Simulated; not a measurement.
**Run report: CH3OSi (charge −1), nudged elastic band**

The run: nudged elastic band of CH3OSi, charge −1. Method and program: RKS LDA/def2-TZVP.

It belongs to a series of runs on one base structure; here: band between the two ends.

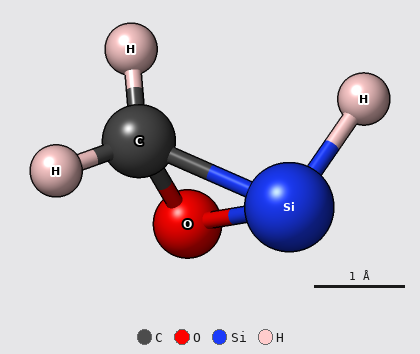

Fig. 1: The starting structure (ball-and-stick view, seen at a tilt).

## Summary

- outcome: converged
- highest image above the start: 2.977 eV
- highest image above the end: 0.011 eV
- hardware: 2 threads of Intel Xeon (Sapphire Rapids), 16 GiB of memory available, shared host
- wall time: 54 s (CPU time 99 s)
- peak memory: 0.2 GiB

Whether the highest image is a saddle point, and of what order, was not checked.

## The input
```yaml
crystal:
  periodic: [false, false, false]
  atoms:
    - { symbol: C, position_ang: [0.004101, -0.193454, -0.604299] }
    - { symbol: O, position_ang: [-0.990432, -0.563696, 0.32217] }
    - { symbol: Si, position_ang: [-0.378972, 1.040887, 0.781647] }
    - { symbol: H, position_ang: [-0.360471, -0.031704, -1.63798] }
    - { symbol: H, position_ang: [0.915384, -0.822464, -0.575287] }
    - { symbol: H, position_ang: [0.810399, 0.570412, 1.713759] }
total_charge: -1
basis:
  gaussian: { orbitals: def2-TZVP }
hamiltonian:
  xc: lda
neb:
  order_check: false
  images: 5
  f_tol: 0.03
  max_iterations: 60
  final_atoms:
    - { symbol: C, position_ang: [0.04226702, 0.05394781, -0.52745737] }
    - { symbol: O, position_ang: [-0.45286669, -0.25981707, 0.83365767] }
    - { symbol: Si, position_ang: [-0.54556875, 1.7154632, 0.20462455] }
    - { symbol: H, position_ang: [-0.49670872, -0.5242097, -1.29964966] }
    - { symbol: H, position_ang: [1.11710174, -0.28669162, -0.51294387] }
    - { symbol: H, position_ang: [0.3357844, -0.69871162, 1.30177867] }
  initial_path:
    images:
      - { positions_ang: [[0.004101, -0.193454, -0.604299], [-0.990432, -0.563696, 0.32217], [-0.378972, 1.040887, 0.781647], [-0.360471, -0.031704, -1.63798], [0.915384, -0.822464, -0.575287], [0.810399, 0.570412, 1.713759]] }
      - { positions_ang: [[0.04088263, -0.16149486, -0.59058144], [-0.87225654, -0.51806017, 0.41654748], [-0.29566213, 1.10522037, 0.75978275], [-0.41074742, -0.07359801, -1.58142097], [0.94406613, -0.79568255, -0.6064547], [0.59372632, 0.44359621, 1.60213687]] }
      - { positions_ang: [[0.07766427, -0.12953571, -0.57686389], [-0.75408108, -0.47242434, 0.51092497], [-0.21235226, 1.16955375, 0.73791851], [-0.46102383, -0.11549201, -1.52486193], [0.97274826, -0.7689011, -0.63762239], [0.37705364, 0.31678041, 1.49051474]] }
      - { positions_ang: [[0.1144459, -0.09757657, -0.56314633], [-0.63590562, -0.42678851, 0.60530245], [-0.12904239, 1.23388712, 0.71605426], [-0.51130025, -0.15738602, -1.4683029], [1.0014304, -0.74211965, -0.66879009], [0.16038096, 0.18996462, 1.37889261]] }
      - { positions_ang: [[0.09038627, -0.04706844, -0.55125001], [-0.57489265, -0.37113136, 0.68142086], [-0.26788451, 1.39441248, 0.54557769], [-0.5064364, -0.27966058, -1.41208515], [1.03998751, -0.5903103, -0.61684135], [0.21884878, -0.10626079, 1.35318796]] }
      - { positions_ang: [[0.06632665, 0.00343968, -0.53935369], [-0.51387967, -0.31547422, 0.75753927], [-0.40672663, 1.55493784, 0.37510112], [-0.50157256, -0.40193514, -1.35586741], [1.07854462, -0.43850096, -0.56489261], [0.27731659, -0.40248621, 1.32748332]] }
      - { positions_ang: [[0.04226702, 0.05394781, -0.52745737], [-0.45286669, -0.25981707, 0.83365767], [-0.54556875, 1.7154632, 0.20462455], [-0.49670872, -0.5242097, -1.29964966], [1.11710174, -0.28669162, -0.51294387], [0.3357844, -0.69871162, 1.30177867]] }
```

Command:
```bash
dft run input.yaml --threads 2 --pin off --max-ram 3072MiB --backend cpu --events-out ev --progress --plain --runs-dir out
```

## What the program printed
```
Engine: dft, x86_64-unknown-linux-gnu
Functional definition: SPW92
  exchange = slater_x
  correlation = pw_c
715 factors; their error is unknown
mean field evaluation 1: about -10953.1932 eV, gradient 3.1e1 eV
mean field evaluation 2: about -10947.7280 eV, gradient 5.7e1 eV
mean field evaluation 4: about -10955.4592 eV, gradient 3.1e0 eV
mean field evaluation 8: about -10955.4688 eV, gradient 3.0e-1 eV
mean field evaluation 16: about -10955.4689 eV, gradient 5.7e-5 eV
mean field -10955.46886984 eV, -402.6060550832 hartree, gradient 5.7e-5 eV, S^2 0.000000; 0 other end points of the search recorded, 0 dependent functions left out
the calculation of the forces begins
reference -10955.46890081 eV, -402.6060562211 hartree; 16, 16 occupied and 101, 101 virtual orbitals, 715 factors
715 factors; their error is unknown
mean field evaluation 32: about -10952.5026 eV, gradient 1.2e-2 eV
mean field -10952.50259243 eV, -402.4970463990 hartree, gradient 5.1e-5 eV, S^2 0.000000; 1 other end points of the search recorded, 0 dependent functions left out
[... from here on the field's lines of each further geometry are left out, up to the last ...]
NEB iter   1: max|band force component| = 7.203e0 eV/Å  barrier→ = 3.6499 eV  barrier← = 0.6836 eV  Δτ_max = 0.1842 Å  (258 SCF iters)
NEB iter   2: max|band force component| = 3.605e0 eV/Å  barrier→ = 2.9663 eV  barrier← = 0.0000 eV  Δτ_max = 0.0990 Å  (162 SCF iters)
NEB iter   3: max|band force component| = 1.912e0 eV/Å  barrier→ = 2.9663 eV  barrier← = 0.0000 eV  Δτ_max = 0.0764 Å  (158 SCF iters)
NEB iter   4: max|band force component| = 5.331e-1 eV/Å  barrier→ = 2.9663 eV  barrier← = 0.0000 eV  Δτ_max = 0.0527 Å  (165 SCF iters)
NEB iter   5: max|band force component| = 6.269e-1 eV/Å  barrier→ = 2.7609 eV  barrier← = -0.2053 eV  CI = image 5  Δτ_max = 0.1335 Å  (170 SCF iters)
NEB iter   6: max|band force component| = 8.562e-1 eV/Å  barrier→ = 2.9418 eV  barrier← = -0.0245 eV  CI = image 5  Δτ_max = 0.1992 Å  (176 SCF iters)
NEB iter   7: max|band force component| = 6.658e-1 eV/Å  barrier→ = 2.9951 eV  barrier← = 0.0288 eV  CI = image 5  Δτ_max = 0.2000 Å  (175 SCF iters)
NEB iter   8: max|band force component| = 6.218e-1 eV/Å  barrier→ = 2.8501 eV  barrier← = -0.1162 eV  CI = image 5  Δτ_max = 0.1736 Å  (173 SCF iters)
NEB iter   9: max|band force component| = 3.936e-1 eV/Å  barrier→ = 2.9756 eV  barrier← = 0.0094 eV  CI = image 5  Δτ_max = 0.2000 Å  (188 SCF iters)
NEB iter  10: max|band force component| = 4.890e0 eV/Å  barrier→ = 2.9798 eV  barrier← = 0.0136 eV  CI = image 5  Δτ_max = 0.0988 Å  (186 SCF iters)
NEB iter  11: max|band force component| = 2.572e-1 eV/Å  barrier→ = 2.9769 eV  barrier← = 0.0106 eV  CI = image 5  Δτ_max = 0.1763 Å  (171 SCF iters)
NEB iter  12: max|band force component| = 7.612e-1 eV/Å  barrier→ = 2.9745 eV  barrier← = 0.0082 eV  CI = image 5  Δτ_max = 0.0867 Å  (178 SCF iters)
NEB iter  13: max|band force component| = 5.484e-1 eV/Å  barrier→ = 2.9785 eV  barrier← = 0.0122 eV  CI = image 5  Δτ_max = 0.0626 Å  (173 SCF iters)
NEB iter  14: max|band force component| = 2.196e-1 eV/Å  barrier→ = 2.9769 eV  barrier← = 0.0106 eV  CI = image 5  Δτ_max = 0.0361 Å  (172 SCF iters)
NEB iter  15: max|band force component| = 1.457e-1 eV/Å  barrier→ = 2.9768 eV  barrier← = 0.0105 eV  CI = image 5  Δτ_max = 0.0171 Å  (171 SCF iters)
NEB iter  16: max|band force component| = 9.478e-2 eV/Å  barrier→ = 2.9768 eV  barrier← = 0.0105 eV  CI = image 5  Δτ_max = 0.0091 Å  (169 SCF iters)
NEB iter  17: max|band force component| = 3.184e-2 eV/Å  barrier→ = 2.9768 eV  barrier← = 0.0105 eV  CI = image 5  Δτ_max = 0.0055 Å  (174 SCF iters)
the calculation of the forces begins
reference -10952.86584048 eV, -402.5103955184 hartree; 16, 16 occupied and 101, 101 virtual orbitals, 715 factors
715 factors; their error is unknown
mean field evaluation 928: about -10952.5110 eV, gradient 2.6e-1 eV
mean field evaluation 960: about -10951.2993 eV, gradient 7.7e0 eV
mean field -10952.49208426 eV, -402.4966602308 hartree, gradient 2.4e-5 eV, S^2 0.000000; 5 other end points of the search recorded, 0 dependent functions left out
the calculation of the forces begins
reference -10952.49211323 eV, -402.4966612955 hartree; 16, 16 occupied and 101, 101 virtual orbitals, 715 factors
NEB iter  18: max|band force component| = 9.658e-3 eV/Å  barrier→ = 2.9768 eV  barrier← = 0.0105 eV  CI = image 5  Δτ_max = 0.0000 Å  (525 SCF iters)
```

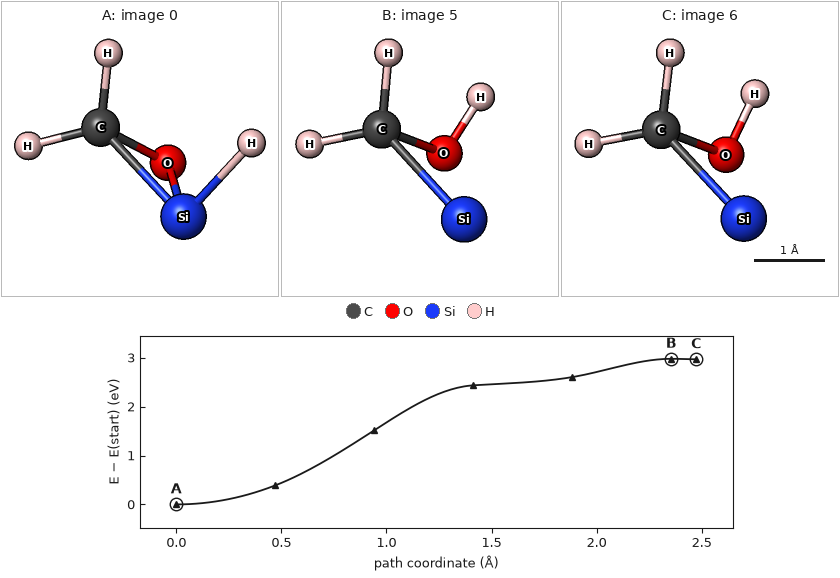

Fig. 2: Images of the last band (counted from 0; ball-and-stick, seen at a tilt) above the energy along the path; the line is a cubic interpolation that uses the forces. The highest image is number 5, 2.977 eV above the start and 0.011 eV above the end (the climbing image); the end lies 2.966 eV above the start. The path is 2.47 Å long. The band converged in 18 iterations.

```
Total energy: -10952.49211323 eV, -402.4966612955 hartree
Atom 0 at     0.059989     0.044898    -0.519378 Å, force    -0.000920     0.000974     0.001043 eV/Å
Atom 1 at    -0.494746    -0.307490     0.804189 Å, force     0.000018    -0.000066    -0.000475 eV/Å
Atom 2 at    -0.410079     1.756257     0.242986 Å, force     0.000419    -0.000691    -0.000244 eV/Å
Atom 3 at    -0.525703    -0.464116    -1.306671 Å, force     0.000090    -0.000281    -0.000335 eV/Å
Atom 4 at     1.103289    -0.365491    -0.540214 Å, force     0.000247    -0.000093    -0.000052 eV/Å
Atom 5 at     0.267259    -0.664076     1.319098 Å, force     0.000146     0.000158     0.000063 eV/Å
Dipole moment:     0.352007    -1.080778    -0.003689 e Å
this run last wrote the band of iteration 18 to [file]
```

## The last band as extended XYZ (Å, eV, eV/Å)
```
6
Properties=species:S:1:pos:R:3:forces:R:3 image=0 energy=-10955.46887
C     0.0041   -0.1935   -0.6043   -0.0011   0.0001  -0.0021
O    -0.9904   -0.5637    0.3222    0.0017   0.0010   0.0006
Si   -0.3790    1.0409    0.7816   -0.0009   0.0008   0.0009
H    -0.3605   -0.0317   -1.6380    0.0001  -0.0002   0.0006
H     0.9154   -0.8225   -0.5753    0.0008  -0.0011   0.0001
H     0.8104    0.5704    1.7138   -0.0006  -0.0006   0.0000
6
Properties=species:S:1:pos:R:3:forces:R:3 image=1 energy=-10955.07953
C     0.0364   -0.1869   -0.5827   -0.1164  -0.1072  -0.1691
O    -0.8809   -0.5240    0.4074   -0.4647   0.1247  -0.3508
Si   -0.2453    1.1827    0.6781   -0.4882  -0.6210   0.3063
H    -0.4738   -0.1117   -1.5583    0.2691   0.1690  -0.3886
H     1.0037   -0.7278   -0.6443   -0.1386  -0.2204   0.1447
H     0.5599    0.3678    1.6999    0.9387   0.6549   0.4575
6
Properties=species:S:1:pos:R:3:forces:R:3 image=2 energy=-10953.95292
C     0.0718   -0.1544   -0.5365   -0.1984  -0.3401  -0.1388
O    -0.7644   -0.5553    0.4905   -0.8621  -0.0371  -0.8468
Si   -0.1060    1.3489    0.6042   -0.4341  -1.0812   0.5278
H    -0.5332   -0.1410   -1.4595    0.2457   0.2883  -0.4887
H     1.0426   -0.6724   -0.6783   -0.0572  -0.1966   0.0650
H     0.2893    0.1742    1.5797    1.3060   1.3667   0.8815
6
Properties=species:S:1:pos:R:3:forces:R:3 image=3 energy=-10953.03465
C     0.1096   -0.0942   -0.5127    0.0024  -0.0468  -0.0098
O    -0.6345   -0.5497    0.6187    0.0043  -0.0623  -0.0381
Si   -0.0243    1.5256    0.5290   -0.0201  -0.1331   0.1010
H    -0.5603   -0.1710   -1.3860    0.0061   0.0572  -0.0324
H     1.0531   -0.6445   -0.6831    0.0042  -0.0533  -0.0539
H     0.0563   -0.0662    1.4343    0.0031   0.2383   0.0333
6
Properties=species:S:1:pos:R:3:forces:R:3 image=4 energy=-10952.86581
C     0.0899   -0.0094   -0.4987    0.0299  -0.0927   0.0321
O    -0.5652   -0.5195    0.6972   -0.0486  -0.4210  -0.1577
Si   -0.1707    1.7149    0.3484    0.1210  -0.1170   0.1456
H    -0.5714   -0.3408   -1.3210   -0.0414   0.0900  -0.0004
H     1.0883   -0.4638   -0.6279    0.0282  -0.0006  -0.1661
H     0.1291   -0.3813    1.4020   -0.0890   0.5414   0.1465
6
Properties=species:S:1:pos:R:3:forces:R:3 image=5 energy=-10952.49208
C     0.0600    0.0449   -0.5194   -0.0009   0.0010   0.0010
O    -0.4947   -0.3075    0.8042    0.0000  -0.0001  -0.0005
Si   -0.4101    1.7563    0.2430    0.0004  -0.0007  -0.0002
H    -0.5257   -0.4641   -1.3067    0.0001  -0.0003  -0.0003
H     1.1033   -0.3655   -0.5402    0.0002  -0.0001  -0.0001
H     0.2673   -0.6641    1.3191    0.0001   0.0002   0.0001
6
Properties=species:S:1:pos:R:3:forces:R:3 image=6 energy=-10952.50259
C     0.0423    0.0539   -0.5275   -0.0076  -0.0079   0.0038
O    -0.4529   -0.2598    0.8337    0.0159  -0.0011  -0.0126
Si   -0.5456    1.7155    0.2046   -0.0044   0.0067   0.0003
H    -0.4967   -0.5242   -1.2996    0.0049   0.0043   0.0150
H     1.1171   -0.2867   -0.5129    0.0023  -0.0017  -0.0023
H     0.3358   -0.6987    1.3018   -0.0111  -0.0002  -0.0041
```
